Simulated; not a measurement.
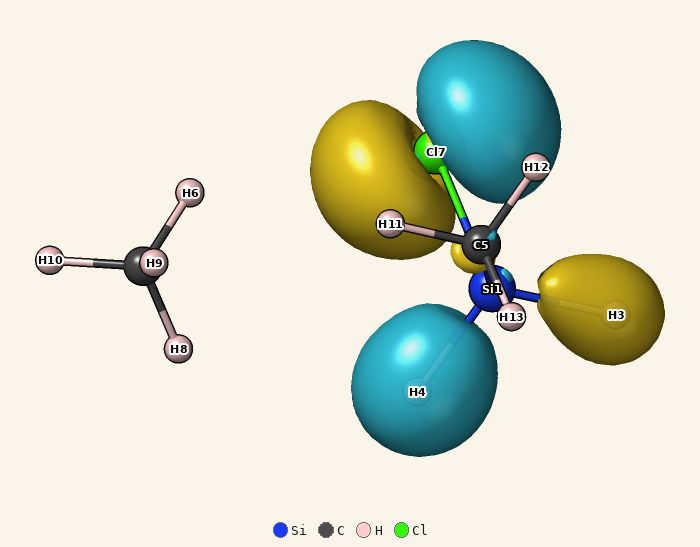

Figure. CH$_{5}$ClSi···CH$_{4}$. The HOMO−1 at ±0.15 Å⁻³ᐟ² (yellow and cyan are the two phases), seen from one side.

The product side of a reaction path; geometry: PBE0-D4/def2-TZVP.

Level of theory: RKS PBE0-D4/def2-TZVPP.

```yaml
atoms:
  - { symbol: Si, position_ang: [-0.8224, -1.5295, -0.4126] }
  - { symbol: C, position_ang: [0.7371, 1.6290, 1.5814] }
  - { symbol: H, position_ang: [-1.3060, -2.8162, -0.9703] }
  - { symbol: H, position_ang: [0.0219, -1.7947, 0.7773] }
  - { symbol: C, position_ang: [0.0834, -0.5308, -1.6885] }
  - { symbol: H, position_ang: [-0.2947, 1.6456, 1.2314] }
  - { symbol: Cl, position_ang: [-2.4826, -0.4892, 0.2339] }
  - { symbol: H, position_ang: [0.9917, 0.6219, 1.9111] }
  - { symbol: H, position_ang: [1.4061, 1.9289, 0.7745] }
  - { symbol: H, position_ang: [0.8476, 2.3211, 2.4156] }
  - { symbol: H, position_ang: [0.4146, 0.4209, -1.2689] }
  - { symbol: H, position_ang: [-0.5593, -0.3273, -2.5474] }
  - { symbol: H, position_ang: [0.9626, -1.0796, -2.0376] }
```

### Describe this orbital and give its energy.

It lies mainly on Cl7 (about 60 %), Si1 (about 15 %), H4 (about 15 %) and H3 (about 5 %). Its energy is −8.76 eV.

Time and hardware: the PBE0-D4/def2-TZVPP run behind this (13 atoms in its input) took 1.9 s of wall time on 8 threads of Arm Neoverse V2. Launch command: `dft run in.yaml --threads 8 --pin off --events-out ev --progress --plain --max-ram 19148MiB`. The host was shared with other jobs. The program was a development build.
